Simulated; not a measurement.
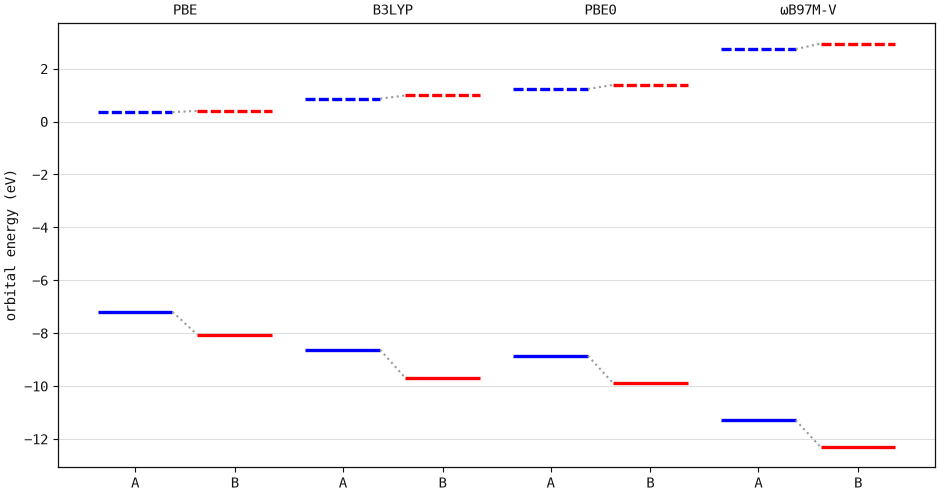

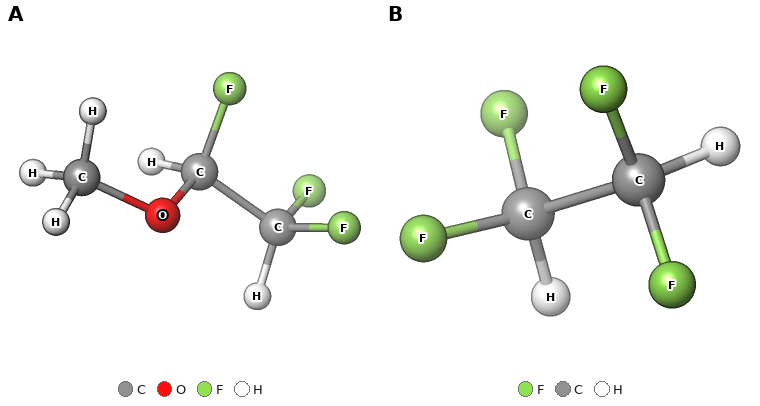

One change: A, C₃H₅F₃O (SMILES CO[C@@H](F)C(F)F), becomes B, C₂H₂F₄ (SMILES FC(F)C(F)F). CH₃O (bound through O) on C is replaced by F. HOMO (solid) and LUMO (dashed) computed in def2-TZVPP at PBE0-D4/def2-TZVP geometries, both minima by their frequencies, gas phase. Empty levels above zero depend strongly on the basis.

### What does the change do to HOMO and LUMO?

PBE: the HOMO falls by 0.87 eV, the LUMO rises by 0.05 eV, and the separation goes from 7.55 to 8.47 eV. B3LYP: the HOMO falls by 1.06 eV, the LUMO rises by 0.12 eV, and the separation goes from 9.50 to 10.67 eV. PBE0: the HOMO falls by 1.02 eV, the LUMO rises by 0.15 eV, and the separation goes from 10.09 to 11.26 eV. ωB97M-V: the HOMO falls by 1.01 eV, the LUMO rises by 0.21 eV, and the separation goes from 14.03 to 15.26 eV.

### Do the functionals agree on the effect?

They agree on the direction for both levels; the HOMO shift lies between −1.06 and −0.87 eV and the LUMO shift between 0.05 and 0.21 eV, while the separations themselves differ by up to 6.8 eV between functionals.

Caveats: one conformer of each flexible molecule.
